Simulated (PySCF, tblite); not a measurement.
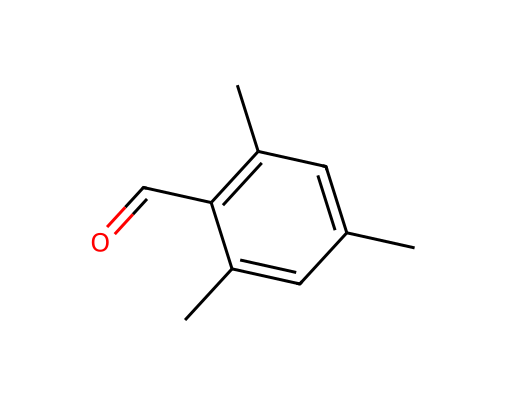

Skeletal drawing of a molecule.

Question: Give its SMILES.

Answer: Cc1cc(C)c(C=O)c(C)c1

Question: Give the formula, hydrogens included.

Answer: C10H12O.

Question: An optimisation with GFN2-xTB gave a structure of which point group?

Answer: C1. Other conformers may differ.

The parts below concern this one geometry. Atoms keep their numbers from picture to picture. The geometry was computed by an optimisation with GFN2-xTB. A GFN2-xTB frequency run at this geometry shows a minimum.

### Ring current

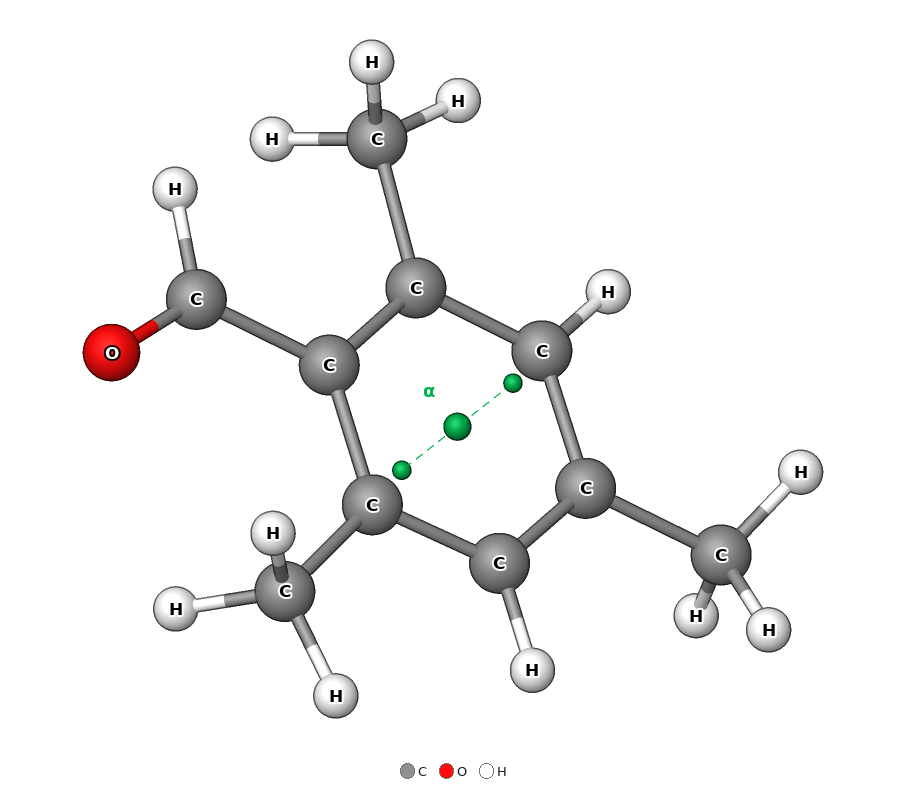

The small points mark where nucleus-independent chemical shifts (NICS) were computed: at the centre of each lettered ring and 1 Å above and below it. A GFN2-xTB frequency run at this geometry shows a minimum. Method: GIAO PBE0/pcSseg-1 NMR shielding, non-relativistic, gas phase (PySCF 2.14.0).

Give NICS(0), NICS(1) and the out-of-plane component NICS(1)zz for each ring (means of the two sides).

```
ring  members  NICS(0)  NICS(1)  NICS(1)zz
   α       C6     −7.6    −10.4      −23.9
```

Values in ppm.

Question: What do the values say about the ring currents?

Answer: Ring α: diatropic, as in an aromatic ring. NICS is one index among several.

### Quadrupole coupling

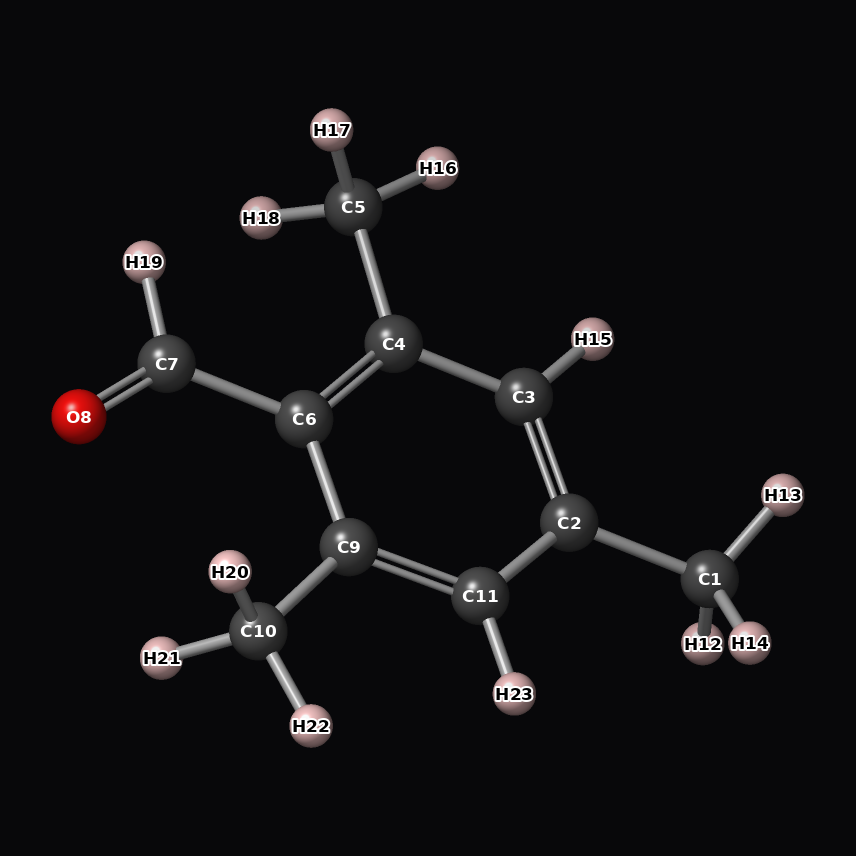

A GFN2-xTB frequency run at this geometry shows a minimum. Electric field gradients from the ground-state density, PBE0/pcSseg-1 (PySCF 2.14.0), non-relativistic apart from any core potentials.

Give the largest field-gradient component, the quadrupole coupling constant and the asymmetry for 17O at O8 (Q = −25.6 mb), 2H at H12 (Q = 2.86 mb), 2H at H13 (Q = 2.86 mb), 2H at H14 (Q = 2.86 mb), 2H at H15 (Q = 2.86 mb).

```tsv
atom	V_zz (a.u.)	e²qQ/h (MHz)	η
O8	−2.057	12.37	0.46
H12	0.309	0.208	0.01
H13	0.314	0.211	0.03
H14	0.313	0.211	0.03
H15	0.324	0.218	0.09
```

### Electronic properties

A GFN2-xTB frequency run at this geometry shows a minimum. Level of theory: PBE0/pcSseg-1, gas phase (PySCF 2.14.0).

Computed properties:

- dipole moment: 3.57 D
- HOMO energy (Kohn–Sham orbital): −7.09 eV
- LUMO energy (Kohn–Sham orbital): −1.67 eV
- HOMO–LUMO gap: 5.42 eV

One of the runs behind this, the PBE0/pcSseg-1 NMR shielding run (23 atoms in its input), took 61 s on one thread (processor not recorded).
